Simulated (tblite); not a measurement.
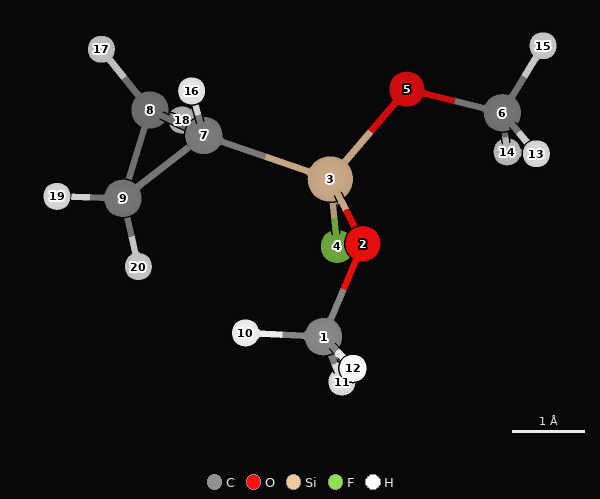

*The starting structure (ball-and-stick view, seen at a tilt; atoms are numbered from 1 in the order of the input).*

Bond lengths as drawn: C–C 1.50 to 1.51 Å, C–H 1.08 to 1.10 Å, C–O 1.42 Å, C–Si 1.88 Å, F–Si 1.62 Å and O–Si 1.64 to 1.67 Å.

Geometry relaxation, with input and output: C5H11FO2Si (part 1 of 2)

System: C5H11FO2Si, SMILES CO[Si](F)(OC)C1CC1.
Method: GFN2-xTB geometry optimisation, gas phase (tblite 0.8.0).

It belongs to a series of runs on one base structure; here: H on Si replaced by cPr.

The input
```
{"job": {"kind": "relax", "xc": "GFN2-xTB", "basis": "xTB"}, "charge": 0, "multiplicity": 1}
C      2.356000    -0.998500    -0.098200
O      1.674500     0.022700     0.624100
Si     0.155900     0.445700     0.157200
F      0.181400     0.643200    -1.448300
O     -0.256800     1.915300     0.827900
C      0.496800     3.050500     0.432500
C     -1.122300    -0.876900     0.539900
C     -2.396100    -0.934100    -0.246400
C     -1.350500    -2.006700    -0.432400
H      1.810400    -1.952400    -0.030400
H      2.485300    -0.709200    -1.147100
H      3.334400    -1.139800     0.347900
H      1.550000     2.946200     0.729000
H      0.420700     3.241900    -0.643500
H      0.097000     3.931100     0.964200
H     -1.182800    -1.106500     1.612700
H     -3.311900    -1.203600     0.278100
H     -2.565200    -0.250900    -1.070100
H     -1.563700    -2.987000    -0.027000
H     -0.818200    -2.020200    -1.373200
```

The first line tells a small driver script what to run in tblite; the rest is the geometry in Å.

Hardware: 1 CPU thread, shared host.

Launched with:
```bash
OMP_NUM_THREADS=1 python <driver script> task.json out
```

The program's output
```
step      E/eV     max force
  0    -844.00407    1.572
  1    -844.07887    0.727
  2    -844.10633    0.422
  3    -844.11832    0.342
  4    -844.12673    0.181
  5    -844.13276    0.236
  6    -844.14019    0.241
  7    -844.14571    0.160
  8    -844.15032    0.146
  9    -844.15406    0.119
 10    -844.15750    0.151
 11    -844.16087    0.148
 12    -844.16448    0.170
 13    -844.16856    0.141
 14    -844.17338    0.197
 15    -844.17883    0.250
 16    -844.18384    0.204
 17    -844.18730    0.115
 18    -844.18926    0.088
 19    -844.19051    0.077
 20    -844.19165    0.075
 21    -844.19273    0.068
 22    -844.19368    0.071
 23    -844.19463    0.069
 24    -844.19584    0.088
 25    -844.19741    0.109
 26    -844.19908    0.100
 27    -844.20056    0.092
 28    -844.20191    0.099
 29    -844.20356    0.127
 30    -844.20590    0.134
 31    -844.20842    0.118
 32    -844.21022    0.100
 33    -844.21148    0.089
 34    -844.21256    0.071
 35    -844.21340    0.064
 36    -844.21405    0.051
 37    -844.21452    0.061
 38    -844.21488    0.057
 39    -844.21518    0.037
 40    -844.21538    0.033
 41    -844.21552    0.024
 42    -844.21563    0.028
 43    -844.21576    0.026
 44    -844.21589    0.025
 45    -844.21605    0.028
 46    -844.21622    0.034
 47    -844.21642    0.033
 48    -844.21662    0.032
 49    -844.21679    0.031
 50    -844.21692    0.025
 51    -844.21704    0.029
 52    -844.21716    0.031
 53    -844.21733    0.034
 54    -844.21752    0.032
 55    -844.21771    0.027
 56    -844.21785    0.027
 57    -844.21796    0.027
 58    -844.21807    0.024
 59    -844.21817    0.022
 60    -844.21824    0.021
 61    -844.21830    0.019
 62    -844.21837    0.017
 63    -844.21846    0.020
 64    -844.21854    0.023
 65    -844.21861    0.019
 66    -844.21867    0.017
 67    -844.21872    0.015
 68    -844.21876    0.014
 69    -844.21881    0.017
 70    -844.21886    0.019
 71    -844.21892    0.018
 72    -844.21898    0.024
 73    -844.21906    0.028
 74    -844.21917    0.028
 75    -844.21931    0.027
 76    -844.21946    0.031
 77    -844.21961    0.038
 78    -844.21975    0.034
 79    -844.21987    0.028
 80    -844.21996    0.025
 81    -844.22003    0.025
 82    -844.22013    0.029
 83    -844.22027    0.028
 84    -844.22042    0.026
 85    -844.22055    0.023
 86    -844.22065    0.022
 87    -844.22075    0.019
 88    -844.22086    0.019
 89    -844.22096    0.020
 90    -844.22103    0.016
 91    -844.22107    0.015
 92    -844.22111    0.016
 93    -844.22115    0.018
 94    -844.22123    0.017
 95    -844.22126    0.015
 96    -844.22130    0.014
 97    -844.22133    0.009
```

Trajectory as extended XYZ (Å, eV, eV/Å), 11 of the 98 frames kept, from step=0 to step=97
```
20
Properties=species:S:1:pos:R:3:forces:R:3 step=0 energy=-844.00407
C     2.3560   -0.9985   -0.0982   -0.0620  -0.0950   0.1430
O     1.6745    0.0227    0.6241   -0.3580  -0.1730  -0.7310
Si    0.1559    0.4457    0.1572   -0.2370   0.7880   1.0200
F     0.1814    0.6432   -1.4483    0.0890   0.0250  -0.1600
O    -0.2568    1.9153    0.8279    0.7670  -1.0320  -0.9040
C     0.4968    3.0505    0.4325   -0.0450   0.5840   0.4980
C    -1.1223   -0.8769    0.5399    0.2790   0.4000   0.2990
C    -2.3961   -0.9341   -0.2464   -0.2200  -0.5510  -0.0700
C    -1.3505   -2.0067   -0.4324   -0.4650   0.3260   0.1990
H     1.8104   -1.9524   -0.0304    0.0730   0.3230  -0.1120
H     2.4853   -0.7092   -1.1471   -0.1290  -0.0980   0.1700
H     3.3344   -1.1398    0.3479    0.1320   0.1170   0.1600
H     1.5500    2.9462    0.7290   -0.2410  -0.0920  -0.2070
H     0.4207    3.2419   -0.6435    0.0520  -0.2000   0.1690
H     0.0970    3.9311    0.9642   -0.0310  -0.3790  -0.1250
H    -1.1828   -1.1065    1.6127   -0.1370  -0.0940  -0.5530
H    -3.3119   -1.2036    0.2781    0.2540   0.0770  -0.1190
H    -2.5652   -0.2509   -1.0701    0.1430  -0.0020   0.2200
H    -1.5637   -2.9870   -0.0270    0.0810   0.0540  -0.0410
H    -0.8182   -2.0202   -1.3732    0.0550   0.0230   0.1440
20
Properties=species:S:1:pos:R:3:forces:R:3 step=10 energy=-844.15750
C     2.3710   -1.0092   -0.1027    0.0510  -0.0190   0.0010
O     1.6562    0.0191    0.5404   -0.0250  -0.0270  -0.1030
Si    0.1439    0.4468    0.1390   -0.0390  -0.1110  -0.0940
F     0.1814    0.6304   -1.4845   -0.0730  -0.0460   0.1010
O    -0.1879    1.8785    0.7881    0.0280   0.0390  -0.0560
C     0.5067    3.0610    0.4503   -0.0100   0.0080  -0.0050
C    -1.1465   -0.8467    0.5496   -0.0450   0.0180  -0.0370
C    -2.4209   -0.9458   -0.2468    0.0280   0.0470   0.0260
C    -1.3660   -1.9827   -0.4196    0.0780  -0.0150   0.0360
H     1.8288   -1.9542   -0.0354    0.0520  -0.0100   0.0400
H     2.5090   -0.7611   -1.1574    0.0620  -0.0410   0.0380
H     3.3346   -1.0930    0.3955    0.0430  -0.0380  -0.0240
H     1.5611    2.9775    0.7183   -0.0490   0.0030   0.0520
H     0.4364    3.2504   -0.6232   -0.0310   0.0070   0.0540
H     0.0401    3.8729    1.0012    0.0010   0.0770   0.0400
H    -1.2379   -1.1355    1.5902    0.0430   0.1120  -0.0250
H    -3.3259   -1.2073    0.2822    0.0160   0.0130  -0.0550
H    -2.5594   -0.2335   -1.0461   -0.0580  -0.0480   0.0260
H    -1.5294   -2.9665   -0.0015   -0.0210   0.0220  -0.0510
H    -0.8004   -1.9905   -1.3407   -0.0520   0.0070   0.0360
20
Properties=species:S:1:pos:R:3:forces:R:3 step=19 energy=-844.19051
C     2.4280   -1.0488   -0.1125   -0.0150   0.0290   0.0070
O     1.6655    0.0026    0.4287   -0.0080   0.0360  -0.0080
Si    0.1431    0.4361    0.0791   -0.0290  -0.0580  -0.0270
F     0.0867    0.5764   -1.5439    0.0020   0.0360   0.0440
O    -0.1620    1.8628    0.7519   -0.0150  -0.0320  -0.0130
C     0.4944    3.0797    0.4807   -0.0140  -0.0260  -0.0020
C    -1.1725   -0.8111    0.5528    0.0140  -0.0160  -0.0460
C    -2.4436   -0.9391   -0.2462    0.0350   0.0440   0.0310
C    -1.3731   -1.9633   -0.4013    0.0270  -0.0080   0.0120
H     1.9071   -2.0013    0.0004    0.0240   0.0060   0.0010
H     2.6143   -0.8646   -1.1723    0.0060  -0.0490   0.0070
H     3.3748   -1.0796    0.4275   -0.0220  -0.0040  -0.0080
H     1.5444    3.0189    0.7687   -0.0060  -0.0040   0.0040
H     0.4279    3.3064   -0.5842    0.0230   0.0570   0.0110
H    -0.0026    3.8581    1.0577   -0.0140  -0.0040   0.0100
H    -1.2543   -1.0538    1.6060   -0.0070   0.0020  -0.0770
H    -3.3499   -1.2186    0.2717    0.0500   0.0290   0.0320
H    -2.6042   -0.2391   -1.0515    0.0080  -0.0370  -0.0110
H    -1.5276   -2.9540    0.0013   -0.0330   0.0280   0.0290
H    -0.8015   -1.9570   -1.3177   -0.0270  -0.0310   0.0020
20
Properties=species:S:1:pos:R:3:forces:R:3 step=29 energy=-844.20356
C     2.4538   -1.0644   -0.1149   -0.0300   0.0410   0.0180
O     1.6848    0.0180    0.3489   -0.0020   0.0480   0.0030
Si    0.1546    0.4379    0.0242   -0.0260  -0.0520  -0.0120
F     0.0537    0.6052   -1.5903    0.0320  -0.0130  -0.0440
O    -0.1697    1.8549    0.7060   -0.0230  -0.0910   0.0190
C     0.4784    3.0860    0.5052   -0.0140  -0.0130   0.0290
C    -1.1519   -0.8050    0.5250   -0.0020   0.0110  -0.0330
C    -2.4355   -0.9292   -0.2527   -0.0220   0.0430   0.0680
C    -1.3891   -1.9778   -0.3933    0.0180   0.0010   0.0480
H     1.9330   -2.0105    0.0464    0.0050   0.0260  -0.0070
H     2.6638   -0.9463   -1.1800   -0.0090  -0.0310   0.0180
H     3.3885   -1.0609    0.4467   -0.0060  -0.0130  -0.0210
H     1.5206    3.0195    0.8138    0.0510   0.0110   0.0200
H     0.4356    3.3719   -0.5457   -0.0030   0.0180  -0.0270
H    -0.0419    3.8253    1.1107   -0.0060   0.0540   0.0240
H    -1.2491   -1.0255    1.5831    0.0750   0.0440  -0.0930
H    -3.3207   -1.1672    0.3148   -0.0910  -0.0210  -0.0230
H    -2.6148   -0.2627   -1.0810    0.0530   0.0140   0.0090
H    -1.5636   -2.9461    0.0496    0.0030  -0.0460   0.0010
H    -0.8357   -2.0124   -1.3194   -0.0050  -0.0300   0.0040
20
Properties=species:S:1:pos:R:3:forces:R:3 step=39 energy=-844.21518
C     2.4656   -1.0628   -0.1136   -0.0140   0.0010   0.0030
O     1.7065    0.0570    0.2671    0.0100  -0.0030   0.0020
Si    0.1670    0.4425   -0.0544    0.0120  -0.0060   0.0090
F     0.0652    0.6259   -1.6663    0.0010  -0.0240  -0.0130
O    -0.1761    1.8369    0.6645   -0.0190  -0.0210  -0.0160
C     0.4618    3.0840    0.5421   -0.0020  -0.0040   0.0060
C    -1.1244   -0.8016    0.4821    0.0130   0.0170   0.0040
C    -2.4335   -0.9237   -0.2506    0.0010   0.0290   0.0150
C    -1.4165   -2.0045   -0.3771    0.0260   0.0200   0.0180
H     1.9308   -1.9888    0.1045   -0.0100   0.0060   0.0060
H     2.6886   -1.0264   -1.1819   -0.0060   0.0080   0.0130
H     3.3947   -1.0375    0.4569   -0.0050   0.0060  -0.0220
H     1.4994    3.0149    0.8685    0.0180  -0.0080   0.0140
H     0.4379    3.4253   -0.4934   -0.0040   0.0000  -0.0160
H    -0.0776    3.7905    1.1722   -0.0030  -0.0010   0.0140
H    -1.1800   -0.9814    1.5491   -0.0080   0.0010  -0.0160
H    -3.3233   -1.1121    0.3299   -0.0140  -0.0180   0.0120
H    -2.5966   -0.2802   -1.0999   -0.0080   0.0070  -0.0210
H    -1.5993   -2.9488    0.1147    0.0010  -0.0020  -0.0030
H    -0.8954   -2.0982   -1.3175    0.0110  -0.0100  -0.0070
20
Properties=species:S:1:pos:R:3:forces:R:3 step=48 energy=-844.21662
C     2.4625   -1.0595   -0.1132    0.0010  -0.0010  -0.0030
O     1.7141    0.0697    0.2619   -0.0100  -0.0180  -0.0110
Si    0.1729    0.4422   -0.0695    0.0020   0.0010   0.0100
F     0.0736    0.5993   -1.6846    0.0110  -0.0050   0.0040
O    -0.1861    1.8342    0.6435   -0.0120  -0.0040  -0.0080
C     0.4583    3.0794    0.5494    0.0020   0.0080   0.0040
C    -1.1202   -0.7933    0.4764    0.0230  -0.0150   0.0050
C    -2.4306   -0.9190   -0.2522   -0.0010   0.0080   0.0070
C    -1.4139   -2.0008   -0.3743    0.0030  -0.0100   0.0100
H     1.9214   -1.9783    0.1195    0.0080   0.0060   0.0030
H     2.6771   -1.0354   -1.1832   -0.0140   0.0020  -0.0020
H     3.3980   -1.0347    0.4461   -0.0070   0.0050   0.0000
H     1.4935    3.0010    0.8823    0.0120  -0.0130  -0.0020
H     0.4405    3.4359   -0.4812    0.0090   0.0270  -0.0040
H    -0.0816    3.7761    1.1900   -0.0090   0.0060   0.0010
H    -1.1751   -0.9687    1.5437   -0.0020   0.0090   0.0020
H    -3.3156   -1.1084    0.3351   -0.0280  -0.0040   0.0010
H    -2.6000   -0.2817   -1.1047    0.0000   0.0110  -0.0160
H    -1.5998   -2.9394    0.1258    0.0030  -0.0310   0.0070
H    -0.8941   -2.1080   -1.3140    0.0080   0.0180  -0.0090
```

The GFN2-xTB geometry optimisation behind this (20 atoms in its input) took 0.82 s (wall time) on one thread of Arm Neoverse V1, with a peak memory of 0.18 GiB. The machine was shared, so the time is rough.
